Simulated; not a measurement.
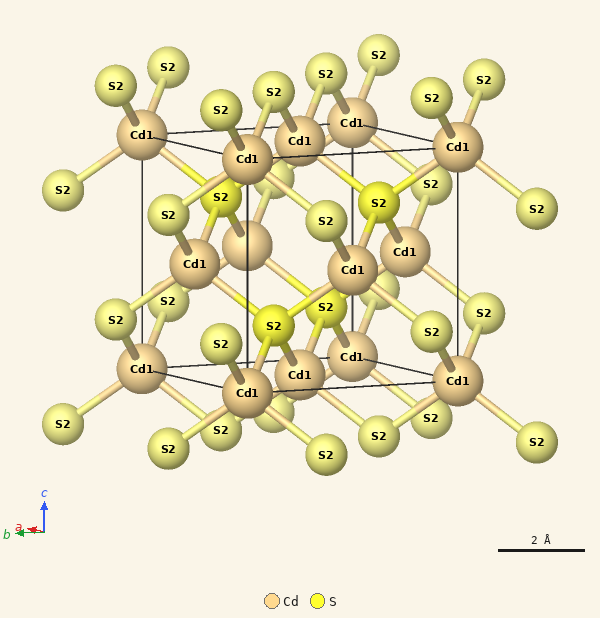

Figure 1. The structure as given in the input (ball-and-stick view of the cell 4 times as large as that of the calculation, set on its symmetry axes, seen at an oblique angle; neighbours outside the cell are drawn fainter; atoms are numbered from 1 in the order of the input). An atom can appear more than once, as a periodic image.

Run report: CdS, single-point calculation

CdS (F-43m, 2 atoms in the cell), computed with DFT, PBEsol, all-electron LAPW, scalar-relativistic, no spin polarisation.

Its volume is 0.84 times that of the source entry. It belongs to a series of runs on one base structure; here: volume scaled by 0.84, LAPW. Figures and captions count atoms from 1; the log counts them from 0 in places.

Log
```
Cd: projections on atomic orbitals take those of the free atom 1s2 2s2 2p6 3s2 3p6 3d10 4s2 4p6 4d10 5s2, of charge +0.00 (hamiltonian.pseudopotentials.projection_atoms)
S: projections on atomic orbitals take those of the free atom 1s2 2s2 2p6 3s2 3p4, of charge +0.00 (hamiltonian.pseudopotentials.projection_atoms)
LAPW: plane waves up to 8.632 Å⁻¹, error target 1.0e-3 eV per atom; small_component_spin mean_spin; S in spheres of 1.034 Å, 14 of its electrons in bands, Dirac shells []; Cd in spheres of 1.346 Å, 20 of its electrons in bands, Dirac shells [] (how accurate: hamiltonian.pseudopotentials.lapw.basis_error, Limitations)
Engine: dft, aarch64-unknown-linux-gnu
Pseudopotentials: kind: all_electron
Pseudopotential: Cd, LAPW, valence charge 20, lapw/all_electron/scalar/gaussian/Cd, Koelling and Harmon's equation, gaussian nucleus
Pseudopotential: S, LAPW, valence charge 14, lapw/all_electron/scalar/gaussian/S, Koelling and Harmon's equation, gaussian nucleus
Functional definition: PBEsol
  exchange = pbesol_x
  correlation = pbesol_c
Crystal: 2 atoms, lattice volume = 41.493 Å³
Basis set: ecut = 283.8588435206836 eV, 459 PW (Γ), exchange–correlation at level 2
Bands: 21, of which v1, the nominal top of the filled ones, is band 17 counted from 1 (16 counted from 0)
Symmetry: 24 space group operations
Space group: F-43m (ITA 216), of the structure as read, at distance tolerance 3.5e-5 Å
k-points: 56 of 1331 (time reversal used)
Non-local potential: Cd, projectors of the file, none
Non-local potential: S, projectors of the file, none
Initial density: superposition of atomic densities (chi_scale 0.1, normalization cell, long waves kept (reshape's long-wave potential 0.00 eV rms))
Initial wavefunctions: plane waves of lowest kinetic energy (no species holds an atomic orbital)
Functional: x = pbesol(κ = 0.804, μ = 0.12345679012345678), c = pbesol(β = 0.046)
iter 1 solved again at ethr=3.67e-3 eV; its pass at ethr=1.00e-1 eV (dr2=1.25e0 eV) is discarded
SCF iter   1: F=—  HF=-163012.039787 eV  |F-HF|=—  |Δ(HF+E_count)|=         —  Δρ=4.12e-2  dr2=1.25e0  ethr=3.67e-3  ⟨swp⟩=2.0  Hψ=8107  notcnv=0
preconditioner: auto → none  [insulator: Δε(μ)=1.740 eV  Ē_g=12.681 eV  σ=0.080 eV  W_gap=1.00  n_scr=14 (ndim 8)  ℏωp=24.5 eV  f_vac=0.079  D(μ)=0.00/eV (n_scr^D=0)  ε∞_Penn≈4.7]
iter 2 solved again at ethr=9.96e-5 eV; its pass at ethr=3.67e-3 eV (dr2=3.39e-2 eV) is discarded
SCF iter   2: F=—  HF=-163011.565279 eV  |F-HF|=—  |Δ(HF+E_count)|=   4.75e-1  Δρ=1.11e-2  dr2=3.38e-2  ethr=9.96e-5  ⟨swp⟩=2.0  Hψ=6144  notcnv=0
SCF iter   3: F=—  HF=-163011.516275 eV  |F-HF|=—  |Δ(HF+E_count)|=   4.90e-2  Δρ=5.64e-3  dr2=9.52e-3  ethr=9.95e-5  ⟨swp⟩=3.0  Hψ=3533  notcnv=0
SCF iter   4: F=—  HF=-163011.513903 eV  |F-HF|=—  |Δ(HF+E_count)|=         —  Δρ=1.64e-3  dr2=8.60e-4  ethr=2.80e-5  ⟨swp⟩=2.0  Hψ=3193  notcnv=0
the basis was enlarged: its passes take 674.3 KiB over the memory plan, 1 of 1 planned eigensolver slots
SCF iter   5: F=—  HF=-163011.513591 eV  |F-HF|=—  |Δ(HF+E_count)|=   3.11e-4  Δρ=2.04e-4  dr2=9.87e-6  ethr=2.53e-6  ⟨swp⟩=2.0  Hψ=3193  notcnv=0
SCF iter   6: F=—  HF=-163011.513599 eV  |F-HF|=—  |Δ(HF+E_count)|=   7.54e-6  Δρ=2.76e-5  dr2=2.05e-7  ethr=2.90e-8  ⟨swp⟩=3.0  Hψ=3323  notcnv=0
SCF iter   7: F=-163011.513599 eV  HF=-163011.513599 eV  |F-HF|=1.28e-9  |Δ(HF+E_count)|=   3.74e-7  Δρ=2.37e-6  dr2=1.47e-9  ethr=6.04e-10  ⟨swp⟩=3.0  Hψ=3455  notcnv=0
SCF 1 converged in 7 iterations: F = -163011.513599 eV  dr2 = 1.47e-9
SCF converged after 7 iterations
Free energy (F): -163011.513599 eV
Harris-Foulkes:  -163011.513599 eV  (|F-HF|=1.28e-9)
Internal energy: -163011.513597 eV  (E = F + TS)
E sigma→0 (E₀):  -163011.513598 eV
Entropy (-TS):   -0.000002 eV (-0.001 meV/atom)
Fermi energy:    11.400056 eV
--- Per-component energies (eV) ---
  E_band       = -1647.489225
  E_kinetic    = 170293.464980
  E_xc         = -4821.411783
  E_electrostatic = -328483.566794  (all electrons and nuclei)
  E_smearing   = -0.000002  (= −TS)
  E_closure    = 0.000000  (closes the sum)
  E_atoms      = -163005.034092  (free atoms, spherical and without spin; not in F)
  Σ components = -163011.513599   (vs F -163011.513599, Δ=0.00e0)
  Basis errors (estimates in eV, not in F): energy 4.5e-4 per atom: plane waves 4.1e-4 (2.4e-4 summed), levels above the bands 2.0e-44, relativity 1.1e-8, radial functions 4.3e-5, core shells 1.2e-6; eigenvalues (radial functions only) 1.3e-6; not estimated: angular momenta, meshes, grids; target (lapw.basis_error) 1.0e-3; muffin-tin radii S 1.034 Å, Cd 1.346 Å
--- Forces (eV/Å), atoms counted from 1 ---
  atom   1  Cd    -0.00000000     0.00000000    -0.00000000
  atom   2  S      0.00000000    -0.00000000     0.00000000
  max |Σ_I F_I| component: 1.85e-17 eV/Å
--- Stress (GPa, compression-positive) ---
       16.021735       0.000000      -0.000000
        0.000000      16.021735       0.000000
       -0.000000       0.000000      16.021735
  P = ⅓ Tr σ = 16.0217 GPa (160.217 kbar)
--- Band table (eV; the first three rows and the last of 56) ---
  k-point 0: bands = ["-193.8805", "-138.9260", "-138.9260", "-138.9260", "-91.0832", "-52.1923", "-52.1923", "-52.1923", "-3.0392", "2.0200", "2.0200", "2.0200", "2.7956", "2.7956", "10.6366", "10.6366", "10.6366", "11.9690", "16.9079", "16.9079", "16.9079"]
  k-point 1: bands = ["-193.8805", "-138.9260", "-138.9260", "-138.9260", "-91.0831", "-52.1925", "-52.1923", "-52.1923", "-2.9894", "2.0391", "2.0391", "2.0472", "2.7938", "2.7938", "9.9007", "10.5407", "10.5407", "12.5408", "16.7727", "17.0496", "17.0496"]
  k-point 2: bands = ["-193.8805", "-138.9260", "-138.9260", "-138.9260", "-91.0831", "-52.1929", "-52.1924", "-52.1924", "-2.8547", "2.0878", "2.0878", "2.1485", "2.7934", "2.7934", "8.6455", "10.2967", "10.2967", "13.2661", "16.6767", "17.3561", "17.3561"]
  k-point 55: bands = ["-193.8805", "-138.9260", "-138.9260", "-138.9260", "-91.0831", "-52.1938", "-52.1935", "-52.1930", "-2.2187", "2.3277", "2.4288", "2.7159", "2.7990", "3.7616", "5.7010", "7.2883", "7.9393", "15.6907", "16.5996", "17.9677", "18.7454"]
--- Löwdin populations: 2 sites ---
  site symbol       q [e]
     0     Cd     46.6790
     1      S     17.0986
  spilling = 0.003475 (of n_electrons = 64.000000)
```

File populations.tsv
```
# site	symbol	l	j	q
# orbitals = lowdin
# n_electrons = 64.000000
# spilling = 0.003475
# projection_atom_Cd: 1s2 2s2 2p6 3s2 3p6 3d10 4s2 4p6 4d10 5s2
# projection_atom_S: 1s2 2s2 2p6 3s2 3p4
0	Cd	0_1S	-	1.999999
0	Cd	0_2S	-	1.999965
0	Cd	0_3S	-	1.999420
0	Cd	0_4S	-	1.990550
0	Cd	0_5S	-	0.729940
0	Cd	1_2P	-	6.000000
0	Cd	1_3P	-	5.999990
0	Cd	1_4P	-	5.999197
0	Cd	2_3D	-	9.999997
0	Cd	2_4D	-	9.959930
1	S	0_1S	-	1.999966
1	S	0_2S	-	1.997729
1	S	0_3S	-	1.844992
1	S	1_2P	-	5.999694
1	S	1_3P	-	5.256240
```

This output came from the following input.

The input
```yaml
crystal:
  lattice:
    - [0.0, 2.7477710619, 2.7477710619]
    - [2.7477710619, 0.0, 2.7477710619]
    - [2.7477710619, 2.7477710619, 0.0]
  atoms:
    - { symbol: Cd, position: [0.0, 0.0, 0.0] }
    - { symbol: S, position: [0.25, 0.25, 0.25] }
kpoints:
  mp_grid: { grid: [11, 11, 11] }
scf:
  occupations: { method: fermi_dirac, width: 0.08 }
hamiltonian:
  xc: pbesol
  pseudopotentials: { kind: all_electron, lapw: { basis_error: 0.001 } }
output:
  forces: true
  stress: true
  eigenvalues: true
  populations: true
```

Command:
```bash
dft run input.yaml --threads 1 --pin off --max-ram 2048MiB --backend cpu --events-out ev --progress --plain --runs-dir out
```

Key numbers

```tsv
quantity	value
outcome	converged
space group (tolerance 0.01 Å)	F-43m (216)
electrons in bands (core shells apart)	34
free energy	−163011.5136 eV
Fermi energy	11.400 eV
pressure	16.02 GPa
largest force (length of the vector)	under 0.001 eV/Å
hardware	1 thread of Arm Neoverse V1, 112 GiB of memory available, shared host
wall time	27 s
peak memory	0.33 GiB
```

The cell is under a pressure of 16.0 GPa at this level, so it is not at its equilibrium volume.
